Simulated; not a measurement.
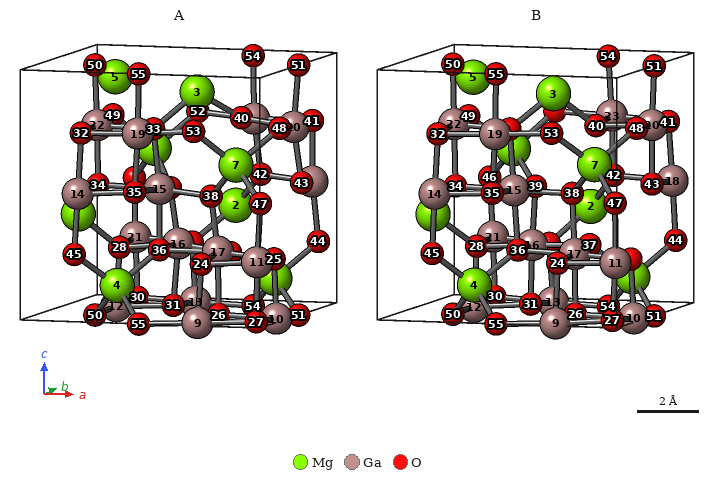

Two geometries of a defect cell of composition Mg$_{8}$Ga$_{15}$O$_{32}$ (cell charge −3), drawn at one scale. One is the start of a relaxation, the other its converged end. A ball-and-stick model of the cell of the calculation (origin shifted), seen slightly off an axis.

The calculation used an electronic-structure code, DFT, PBEsol, PAW, plane waves. Settings: plane-wave cutoff 420 eV; k-point mesh 1 × 1 × 1; mesh shifted by (0.25, 0.25, 0.25); collinear spin; atoms relaxed in a fixed cell; force threshold 0.03 eV/Å; at most 80 steps.

Which one is relaxed?

Answer. Structure A is the relaxed one. Over 3 accepted moves (4 points after the start) the energy falls by 3.599 eV per cell of the calculation. The largest force component goes from 3 to 0.019 eV/Å. 1 step only repeated the SCF at the same geometry. The atom that moves furthest is an O atom (0.29 Å roughly along [−3 0 −1]). Largest moves by element: O 0.29 Å, Ga 0.13 Å, Mg 0.11 Å. The cell stays as it was. Among the contacts that change: Ga–O 2.037 → 1.895 Å, Ga–O 1.960 → 2.091 Å, Ga–O 2.013 → 1.895 Å, Ga–O 1.989 → 2.092 Å. Among the angles between lasting bonds that change: O–Ga–O 82.7° → 103.1°, O–Ga–O 84.0° → 103.2°, O–Ga–O 85.3° → 103.2°. The program noted that the starting moments weren't kept.

Limits of the set-up: the periodic images lie only 8.4 Å apart, so the values are limited by the cell's size; the cell is charged, on a uniform background, and energies carry no finite-size correction.

Time and hardware: the PBEsol relaxation behind this (55 atoms in its input) took 22 s of wall time on one NVIDIA H100 GPU, with 2 threads of AMD EPYC 7R13. Command: `dft run in.yaml --threads 2 --pin off --max-ram 20900MiB --runs-dir r --events-out ev --progress --plain --backend cuda --devices 0, --max-vram 18GiB`. The host was shared, so the time is rough. The program was a development build.
